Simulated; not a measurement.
## Be: geometry relaxation

- system: Be (I4₁/amd, 2 atoms in the cell)
- method: DFT, PBE, PAW with the program's default frozen-core files, scalar-relativistic, no spin polarisation

Its volume is 0.60 times that of the source entry. It belongs to a series of runs on one base structure; here: shape and atoms relaxed at 0.6 of the volume.

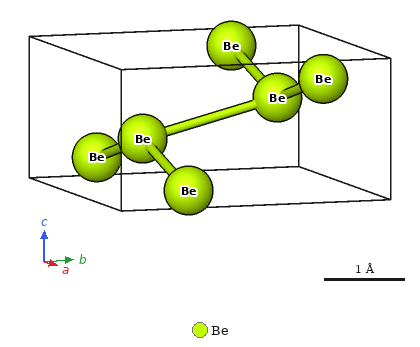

Figure 1. The input geometry (ball-and-stick view of the cell 2 times as large as that of the calculation, set on its symmetry axes, seen slightly off an axis). An atom can appear more than once, as a periodic image. Near neighbours in the periodic cell (some may lie outside the picture): Be has 6 Be at 1.78 to 1.83 Å.

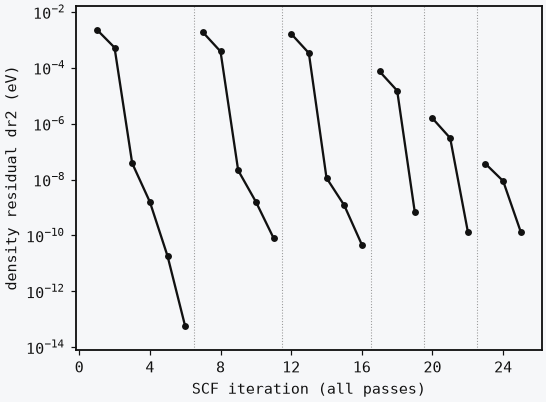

Figure 2. Convergence of the self-consistent field: density residual dr2 against the SCF iteration. The dotted lines part the SCF passes of the relaxation: geometry steps, rejected trials and re-solves on a re-selected basis. The 6 passes take 3 to 6 iterations each, 25 in all.

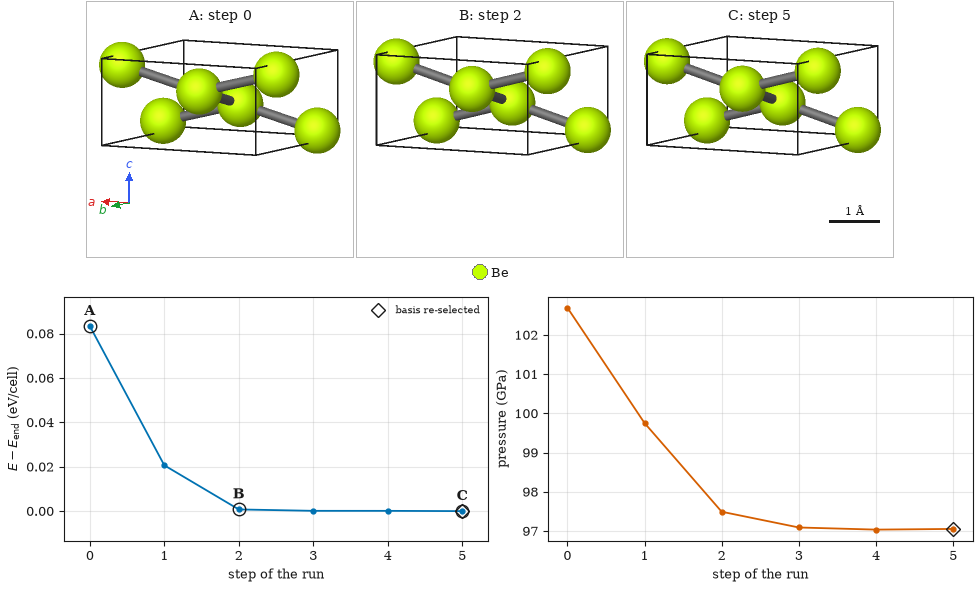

Figure 3. Frames of the relaxation (ball-and-stick view of the cell 2 times as large as that of the calculation, set on its symmetry axes, seen at an oblique angle) above the curves, on which the letters mark them (the first geometry is step 0 here and step 1 in the log).

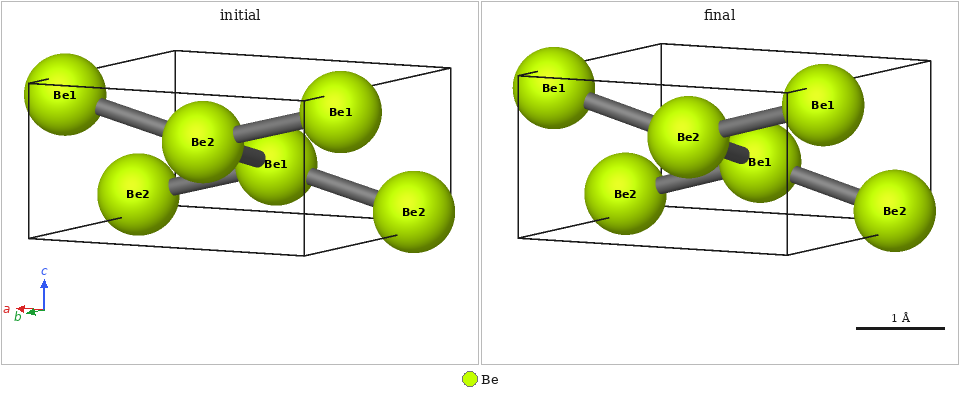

Figure 4. Before (left) and after (right) the relaxation, at one scale (ball-and-stick view of the cell 2 times as large as that of the calculation, set on its symmetry axes, seen at an oblique angle). The energy falls by 83.3 meV per cell of the calculation in 4 geometry steps. All forces vanish by symmetry, so only the cell relaxes. The pressure goes from 102.70 to 97.05 GPa. No atom moves by more than 0.005 Å relative to the cell. The drawn cell changes at constant volume: a = b 3.558 → 3.477 Å (−2.3 %), c 1.781 → 1.865 Å (+4.7 %). Distances before and after: Be1–Be1 1.781 → 1.865 Å, Be1–Be2 1.834 → 1.800 Å. The space group stays I4_1/amd (No. 141). A last SCF at the same geometry on a re-selected plane-wave basis shifts the energy by −0.1 meV per cell of the calculation. (Atoms are counted from 1 in the order of the input.)

The input that produced these results follows, with the program's output.

### The input
```yaml
crystal:
  lattice:
    - [-1.7788814315, 1.7788814315, 0.8905862403]
    - [1.7788814315, -1.7788814315, 0.8905862403]
    - [1.7788814315, 1.7788814315, -0.8905862403]
  atoms:
    - { symbol: Be, position: [-0.375, -0.125, -0.25] }
    - { symbol: Be, position: [0.375, 0.125, 0.25] }
kpoints:
  mp_grid: { grid: [20, 20, 20] }
scf:
  occupations: { method: fermi_dirac, width: 0.08 }
hamiltonian:
  xc: pbe
  pseudopotentials: { kind: paw }
output:
  forces: true
  stress: true
relax:
  f_tol: 0.005
  max_steps: 30
  cell: { stress_tol: 0.35, fix: [volume] }
```

Run as:
```bash
dft run input.yaml --threads 1 --pin off --max-ram 2048MiB --backend cpu --events-out ev --progress --plain --runs-dir out
```

### Output
```
Engine: dft, aarch64-unknown-linux-gnu
Pseudopotentials: kind: paw
Pseudopotential: Be, paw, valence charge 2, recommended cutoff 420 eV (normal), Be.paw
Functional definition: PBE
  parameter kappa = 0.804
  parameter beta = 0.06672455060314922
  exchange = pbe_x(kappa = kappa, mu = beta*pi^2/3)
  correlation = pbe_c(beta = beta)
Crystal: 2 atoms, lattice volume = 11.273 Å³
Basis set: ecut = 420 eV, 219 PW (Γ), exchange–correlation on 36×36×36 points (8 copies of the dense FFT grid, shifted against one another)
Bands: 6, of which v1, the nominal top of the filled ones, is band 2 counted from 1 (1 counted from 0)
Symmetry: 16 space group operations
Space group: I41/amd (ITA 141), of the structure as read, at distance tolerance 2.2e-5 Å
k-points: 641 of 8000
Non-local potential: Be, projectors of the file, l = 0: 2, l = 1: 2, l = 2: 1
PAW form: soft (Blöchl's): semilocal exchange-correlation on the pseudo side does not see the compensation charge
PAW one-centre angular grid: Be, 110 points (default); XC on 64 Gauss nodes
Initial density: superposition of atomic densities (neutral atoms: chi_scale 0, normalization atom), corrected by the library's trained network
Initial wavefunctions: pseudopotential atomic-orbital guess
Functional: x = pbe(κ = 0.804, μ = 0.2195149727645171), c = pbe(β = 0.06672455060314922)
SCF iter   1: F=—  HF=-182.415807 eV  |F-HF|=—  |Δ(HF+E_count)|=         —  Δρ=6.08e-3  dr2=2.32e-3  ethr=1.77e-3  ⟨swp⟩=5.2  Hψ=34277  notcnv=0
preconditioner: auto → none  [metal: Δε(μ)=0.018 eV  Ē_g=15.582 eV  σ=0.080 eV  W_gap=0.06  n_scr=0 (ndim 8)  ℏωp=22.1 eV  f_vac=0.000  D(μ)=0.45/eV (n_scr^D=4)]
SCF iter   2: F=—  HF=-182.415979 eV  |F-HF|=—  |Δ(HF+E_count)|=   1.72e-4  Δρ=2.92e-3  dr2=5.31e-4  ethr=5.81e-5  ⟨swp⟩=1.0  Hψ=8974  notcnv=0
SCF iter   3: F=—  HF=-182.415906 eV  |F-HF|=—  |Δ(HF+E_count)|=   7.29e-5  Δρ=3.44e-5  dr2=3.83e-8  ethr=1.33e-5  ⟨swp⟩=1.0  Hψ=3820  notcnv=0
SCF iter   4: F=—  HF=-182.415926 eV  |F-HF|=—  |Δ(HF+E_count)|=   2.01e-5  Δρ=6.70e-6  dr2=1.59e-9  ethr=9.57e-10  ⟨swp⟩=2.0  Hψ=5232  notcnv=0
iter 5 did not close the SCF: its close was put off for the readings that it lacked (scf_convergence_deferred on its scf_iter line)
SCF iter   5: F=-182.415926 eV  HF=-182.415926 eV  |F-HF|=4.38e-12  |Δ(HF+E_count)|=  8.52e-10  Δρ=6.44e-7  dr2=1.84e-11  ethr=3.97e-11  ⟨swp⟩=1.3  Hψ=4067  notcnv=0
SCF iter   6: F=-182.415926 eV  HF=-182.415926 eV  |F-HF|=0.00e0  |Δ(HF+E_count)|=  6.59e-12  Δρ=3.88e-8  dr2=5.58e-14  ethr=1.00e-12  ⟨swp⟩=1.0  Hψ=9642  notcnv=0
SCF 1 converged in 6 iterations: F = -182.415926 eV  dr2 = 5.58e-14
  greatest PAW one-centre occupation: 0.483 electrons in one spin orbital (limit 2), on the Be atom at site 1 (counted from 0), in its partial waves of l = 0
relax step   1: F+E_penalty+E_count = -182.41592636 eV  Δ(F+E_penalty+E_count) = +0.000e0 eV  max|allowed force component| = 1.388e-17 eV/Å  Δτ_max = 0.0000 Å  P = +102.696 GPa  Ω = 11.273 Å³  fix = [volume]  reactions: volume +102.696 GPa  (6 SCF iters, dr2 threshold 1.00e-7 eV, accepted)
Initial density: handed on by an earlier stage of this run
Initial wavefunctions: those handed on with the density
iter 1 solved again at ethr=4.76e-5 eV; its pass at ethr=3.10e-3 eV (dr2=1.91e-3 eV) is discarded
SCF iter   1: F=—  HF=-182.479077 eV  |F-HF|=—  |Δ(HF+E_count)|=         —  Δρ=5.07e-3  dr2=1.88e-3  ethr=4.76e-5  ⟨swp⟩=1.0  Hψ=39399  notcnv=0
preconditioner: auto → none  [metal: Δε(μ)=0.008 eV  Ē_g=15.589 eV  σ=0.080 eV  W_gap=0.02  n_scr=0 (ndim 8)  ℏωp=22.1 eV  f_vac=0.000  D(μ)=0.46/eV (n_scr^D=4)]
SCF iter   2: F=—  HF=-182.478700 eV  |F-HF|=—  |Δ(HF+E_count)|=   3.77e-4  Δρ=2.30e-3  dr2=3.85e-4  ethr=4.70e-5  ⟨swp⟩=1.0  Hψ=3846  notcnv=0
SCF iter   3: F=—  HF=-182.478603 eV  |F-HF|=—  |Δ(HF+E_count)|=   9.66e-5  Δρ=2.19e-5  dr2=2.12e-8  ethr=9.63e-6  ⟨swp⟩=1.0  Hψ=3846  notcnv=0
SCF iter   4: F=—  HF=-182.478653 eV  |F-HF|=—  |Δ(HF+E_count)|=   4.94e-5  Δρ=5.95e-6  dr2=1.61e-9  ethr=5.29e-10  ⟨swp⟩=2.0  Hψ=12332  notcnv=0
SCF iter   5: F=-182.478653 eV  HF=-182.478653 eV  |F-HF|=3.20e-11  |Δ(HF+E_count)|=  4.43e-10  Δρ=1.38e-6  dr2=8.14e-11  ethr=4.02e-11  ⟨swp⟩=1.0  Hψ=9644  notcnv=0
SCF 2 converged in 5 iterations: F = -182.478653 eV  dr2 = 8.14e-11
  greatest PAW one-centre occupation: 0.476 electrons in one spin orbital (limit 2), on the Be atom at site 1 (counted from 0), in its partial waves of l = 0
relax step   2: F+E_penalty+E_count = -182.47865287 eV  Δ(F+E_penalty+E_count) = -6.273e-2 eV  max|allowed force component| = 1.388e-17 eV/Å  Δτ_max = 0.0000 Å  P = +99.755 GPa  Ω = 11.273 Å³  energy of the carried Pulay correction = -1.587e-5 eV  fix = [volume]  reactions: volume +99.755 GPa  (5 SCF iters, dr2 threshold 2.00e-7 eV, accepted)
iter 1 solved again at ethr=4.17e-5 eV; its pass at ethr=3.10e-3 eV (dr2=1.67e-3 eV) is discarded
SCF iter   1: F=—  HF=-182.498868 eV  |F-HF|=—  |Δ(HF+E_count)|=         —  Δρ=4.74e-3  dr2=1.65e-3  ethr=4.17e-5  ⟨swp⟩=1.0  Hψ=38922  notcnv=0
preconditioner: auto → none  [metal: Δε(μ)=0.007 eV  Ē_g=15.567 eV  σ=0.080 eV  W_gap=0.02  n_scr=0 (ndim 8)  ℏωp=22.1 eV  f_vac=0.000  D(μ)=0.50/eV (n_scr^D=4)]
SCF iter   2: F=—  HF=-182.498550 eV  |F-HF|=—  |Δ(HF+E_count)|=   3.19e-4  Δρ=2.15e-3  dr2=3.37e-4  ethr=4.12e-5  ⟨swp⟩=1.0  Hψ=3846  notcnv=0
SCF iter   3: F=—  HF=-182.498468 eV  |F-HF|=—  |Δ(HF+E_count)|=   8.14e-5  Δρ=1.68e-5  dr2=1.14e-8  ethr=8.42e-6  ⟨swp⟩=1.0  Hψ=3846  notcnv=0
SCF iter   4: F=—  HF=-182.498537 eV  |F-HF|=—  |Δ(HF+E_count)|=   6.89e-5  Δρ=5.19e-6  dr2=1.21e-9  ethr=2.85e-10  ⟨swp⟩=1.9  Hψ=12307  notcnv=0
SCF iter   5: F=-182.498537 eV  HF=-182.498537 eV  |F-HF|=1.86e-11  |Δ(HF+E_count)|=  3.52e-10  Δρ=1.05e-6  dr2=4.68e-11  ethr=3.03e-11  ⟨swp⟩=1.0  Hψ=9617  notcnv=0
SCF 3 converged in 5 iterations: F = -182.498537 eV  dr2 = 4.68e-11
  greatest PAW one-centre occupation: 0.470 electrons in one spin orbital (limit 2), on the Be atom at site 1 (counted from 0), in its partial waves of l = 0
relax step   3: F+E_penalty+E_count = -182.49853711 eV  Δ(F+E_penalty+E_count) = -1.988e-2 eV  max|allowed force component| = 2.082e-17 eV/Å  Δτ_max = 0.0000 Å  P = +97.493 GPa  Ω = 11.273 Å³  energy of the carried Pulay correction = -3.003e-5 eV  fix = [volume]  reactions: volume +97.493 GPa  (5 SCF iters, dr2 threshold 2.00e-7 eV, accepted)
iter 1 solved again at ethr=1.87e-6 eV; its pass at ethr=3.10e-3 eV (dr2=7.49e-5 eV) is discarded
SCF iter   1: F=—  HF=-182.499117 eV  |F-HF|=—  |Δ(HF+E_count)|=         —  Δρ=1.01e-3  dr2=7.47e-5  ethr=1.87e-6  ⟨swp⟩=1.0  Hψ=35555  notcnv=0
preconditioner: auto → none  [metal: Δε(μ)=0.006 eV  Ē_g=15.566 eV  σ=0.080 eV  W_gap=0.02  n_scr=0 (ndim 8)  ℏωp=22.1 eV  f_vac=0.000  D(μ)=0.49/eV (n_scr^D=4)]
SCF iter   2: F=—  HF=-182.499175 eV  |F-HF|=—  |Δ(HF+E_count)|=   5.83e-5  Δρ=4.56e-4  dr2=1.52e-5  ethr=1.87e-6  ⟨swp⟩=1.0  Hψ=3846  notcnv=0
SCF iter   3: F=-182.499171 eV  HF=-182.499171 eV  |F-HF|=5.83e-11  |Δ(HF+E_count)|=   3.63e-6  Δρ=3.76e-6  dr2=6.64e-10  ethr=5.00e-9  ⟨swp⟩=3.0  Hψ=12267  notcnv=0
SCF 4 converged in 3 iterations: F = -182.499171 eV  dr2 = 6.64e-10
  greatest PAW one-centre occupation: 0.469 electrons in one spin orbital (limit 2), on the Be atom at site 1 (counted from 0), in its partial waves of l = 0
relax step   4: F+E_penalty+E_count = -182.49917148 eV  Δ(F+E_penalty+E_count) = -6.344e-4 eV  max|allowed force component| = 2.082e-17 eV/Å  Δτ_max = 0.0000 Å  P = +97.091 GPa  Ω = 11.273 Å³  energy of the carried Pulay correction = -3.282e-5 eV  fix = [volume]  reactions: volume +97.091 GPa  (3 SCF iters, dr2 threshold 2.00e-7 eV, accepted)
iter 1 solved again at ethr=3.89e-8 eV; its pass at ethr=3.10e-3 eV (dr2=1.56e-6 eV) is discarded
SCF iter   1: F=—  HF=-182.499108 eV  |F-HF|=—  |Δ(HF+E_count)|=         —  Δρ=1.46e-4  dr2=1.55e-6  ethr=3.89e-8  ⟨swp⟩=1.0  Hψ=35081  notcnv=0
preconditioner: auto → none  [metal: Δε(μ)=0.009 eV  Ē_g=15.566 eV  σ=0.080 eV  W_gap=0.03  n_scr=0 (ndim 8)  ℏωp=22.1 eV  f_vac=0.000  D(μ)=0.49/eV (n_scr^D=4)]
SCF iter   2: F=—  HF=-182.499181 eV  |F-HF|=—  |Δ(HF+E_count)|=   7.26e-5  Δρ=6.47e-5  dr2=3.06e-7  ethr=3.88e-8  ⟨swp⟩=1.0  Hψ=3846  notcnv=0
SCF iter   3: F=-182.499181 eV  HF=-182.499181 eV  |F-HF|=1.05e-11  |Δ(HF+E_count)|=   7.14e-8  Δρ=1.53e-6  dr2=1.37e-10  ethr=5.00e-9  ⟨swp⟩=3.0  Hψ=8439  notcnv=0
SCF 5 converged in 3 iterations: F = -182.499181 eV  dr2 = 1.37e-10
relax step   5: F+E_penalty+E_count = -182.49918094 eV  Δ(F+E_penalty+E_count) = -9.465e-6 eV  max|allowed force component| = 1.388e-17 eV/Å  Δτ_max = 0.0000 Å  P = +97.037 GPa  Ω = 11.273 Å³  energy of the carried Pulay correction = -3.322e-5 eV  fix = [volume]  reactions: volume +97.037 GPa  (3 SCF iters, dr2 threshold 2.00e-7 eV, accepted)
Initial wavefunctions: pseudopotential atomic-orbital guess (no wavefunctions were taken with the density)
iter 1 solved again at ethr=2.03e-9 eV; its pass at ethr=3.10e-3 eV (dr2=8.14e-8 eV) is discarded
SCF iter   1: F=—  HF=-182.499224 eV  |F-HF|=—  |Δ(HF+E_count)|=         —  Δρ=5.78e-5  dr2=3.66e-8  ethr=2.03e-9  ⟨swp⟩=3.1  Hψ=45790  notcnv=0
SCF iter   2: F=—  HF=-182.499297 eV  |F-HF|=—  |Δ(HF+E_count)|=   7.29e-5  Δρ=2.90e-5  dr2=8.84e-9  ethr=9.14e-10  ⟨swp⟩=2.0  Hψ=5173  notcnv=0
SCF iter   3: F=-182.499297 eV  HF=-182.499297 eV  |F-HF|=7.07e-11  |Δ(HF+E_count)|=   4.76e-8  Δρ=1.80e-6  dr2=1.32e-10  ethr=2.45e-11  ⟨swp⟩=2.2  Hψ=12183  notcnv=0
SCF 6 converged in 3 iterations: F = -182.499297 eV  dr2 = 1.32e-10
relax step   6: F+E_penalty+E_count = -182.49929678 eV  Δ(F+E_penalty+E_count) = -1.158e-4 eV  max|allowed force component| = 1.388e-17 eV/Å  Δτ_max = 0.0000 Å  P = +97.055 GPa  Ω = 11.273 Å³  fix = [volume]  reactions: volume +97.055 GPa  stress off target by 3.46e-2 GPa on what of the cell is left free  SCF on the basis re-selected at this cell (its energy is not comparable with the rows above)  (3 SCF iters)
basis re-selected at this cell: Δ(F+E_penalty+E_count) = -1.158e-4 eV, ΔP = +0.018 GPa vs the last step (what re-selecting the basis moved, of the pressure what is left beyond the Pulay correction that the steps carried, after the strain that the cell walked since its last selection, with what the two solves' SCF thresholds leave and, on support functions, any second-order correction that the steps lacked; it is no measure of the basis error at this ecutwfc). This SCF's stress stands 3.46e-2 GPa from its target on what of the cell is left free (relax.cell.stress_tol is 3.50e-1 GPa) and its largest allowed force component is 1.39e-17 eV/Å (relax.f_tol is 5.00e-3 eV/Å): within both
SCF converged after 3 iterations
Free energy (F): -182.499297 eV
Harris-Foulkes:  -182.499297 eV  (|F-HF|=7.07e-11)
Internal energy: -182.489317 eV  (E = F + TS)
E sigma→0 (E₀):  -182.494307 eV
Entropy (-TS):   -0.009980 eV (-4.990 meV/atom)
Fermi energy:    12.484132 eV
--- Per-component energies (eV) ---
  E_band       = 23.497609
  E_kinetic    = 53.132352
  E_local      = 8.128461  (includes V_loc(G=0)·N_el)
  E_nonlocal   = 11.787542
  E_hartree    = 0.093215
  E_xc         = -43.048666
  E_vxc        = -46.068627  (∫ρ·V_xc dr)
  E_paw        = -120.078482  (= ΣΔE_a)
  E_vpaw       = -3.668548  (= ΣTr[D̂ρ^β])
  E_aug_tail   = -0.000002  (compensation charges beyond the density's cutoff)
  E_ewald      = -92.503738
  E_smearing   = -0.009980  (= −TS)
  E_closure    = 0.000000  (closes the sum)
  Σ components = -182.499297   (vs F -182.499297, Δ=0.00e0)
--- Forces (eV/Å), atoms counted from 1 ---
  atom   1  Be     0.00000000    -0.00000000     0.00000000
  atom   2  Be    -0.00000000     0.00000000     0.00000000
  max |Σ_I F_I| component: 0.00e0 eV/Å
--- Stress (GPa, compression-positive) ---
       97.037572       0.000000      -0.000000
        0.000000      97.037572       0.000000
        0.000000       0.000000      97.089466
  P = ⅓ Tr σ = 97.0549 GPa (970.549 kbar)
--- Relaxed structure (5 steps of the walk, 5 accepted, 1 SCFs on fresh bases) ---
  F+E_penalty+E_count = -182.49929678 eV   max|allowed force component| = 1.388e-17 eV/Å   (the final SCF, on the basis selected at the relaxed cell)
  cell:  # Å, volume = 11.2728 Å³
    - [-1.7385494365623568, 1.7385494365623568, 0.9323863254325093]
    - [1.7385494365623568, -1.7385494365623568, 0.9323863254325093]
    - [1.7385494365623568, 1.7385494365623568, -0.9323863254325093]
  atoms:
    - { symbol: Be, position: [-0.375, -0.12500000000000003, -0.25] }
    - { symbol: Be, position: [0.375, 0.12500000000000003, 0.25] }
```

### Trajectory as extended XYZ (Å, eV, eV/Å), 6 frames, from step=1 to step=6
```
2
Lattice="-1.7789 1.7789 0.8906 1.7789 -1.7789 0.8906 1.7789 1.7789 -0.8906" Properties=species:S:1:pos:R:3:forces:R:3 step=1 energy=-182.41593 pressure_GPa=102.70
Be    0.0000   -0.8894   -0.2226    0.0000   0.0000   0.0000
Be    0.0000    0.8894    0.2226    0.0000   0.0000   0.0000
2
Lattice="-1.7592 1.7592 0.9106 1.7592 -1.7592 0.9106 1.7592 1.7592 -0.9106" Properties=species:S:1:pos:R:3:forces:R:3 step=2 energy=-182.47865 pressure_GPa=99.75
Be    0.0000   -0.8796   -0.2276    0.0000   0.0000   0.0000
Be    0.0000    0.8796    0.2276    0.0000   0.0000   0.0000
2
Lattice="-1.7423 1.7423 0.9284 1.7423 -1.7423 0.9284 1.7423 1.7423 -0.9284" Properties=species:S:1:pos:R:3:forces:R:3 step=3 energy=-182.49854 pressure_GPa=97.49
Be    0.0000   -0.8711   -0.2321    0.0000   0.0000   0.0000
Be    0.0000    0.8711    0.2321    0.0000   0.0000   0.0000
2
Lattice="-1.7390 1.7390 0.9319 1.7390 -1.7390 0.9319 1.7390 1.7390 -0.9319" Properties=species:S:1:pos:R:3:forces:R:3 step=4 energy=-182.49917 pressure_GPa=97.09
Be    0.0000   -0.8695   -0.2330    0.0000   0.0000   0.0000
Be    0.0000    0.8695    0.2330    0.0000   0.0000   0.0000
2
Lattice="-1.7385 1.7385 0.9324 1.7385 -1.7385 0.9324 1.7385 1.7385 -0.9324" Properties=species:S:1:pos:R:3:forces:R:3 step=5 energy=-182.49918 pressure_GPa=97.04
Be    0.0000   -0.8693   -0.2331    0.0000   0.0000   0.0000
Be    0.0000    0.8693    0.2331    0.0000   0.0000   0.0000
2
Lattice="-1.7385 1.7385 0.9324 1.7385 -1.7385 0.9324 1.7385 1.7385 -0.9324" Properties=species:S:1:pos:R:3:forces:R:3 step=6 energy=-182.49930 pressure_GPa=97.05
Be    0.0000   -0.8693   -0.2331    0.0000   0.0000   0.0000
Be    0.0000    0.8693    0.2331    0.0000   0.0000   0.0000
```

### Results in brief

| quantity | value |
| --- | --- |
| outcome | converged |
| space group (tolerance 0.01 Å) | I4₁/amd (141) |
| electrons treated | 4 |
| free energy | −182.4993 eV |
| Fermi energy | 12.484 eV |
| pressure | 97.05 GPa |
| final volume | 11.27 Å³ |
| largest force (length of the vector) at the end | under 0.001 eV/Å |
| final cell | a = 2.630 Å, b = 2.630 Å, c = 2.630 Å, α = 97.22°, β = 97.22°, γ = 138.46° |
| hardware | 1 thread of Arm Neoverse V1, 112 GiB of memory available, shared host |
| wall time | 20 s |
| peak memory | 0.34 GiB |

### Remarks

The cell is under a pressure of 97 GPa at this level, so it is not at its equilibrium volume.
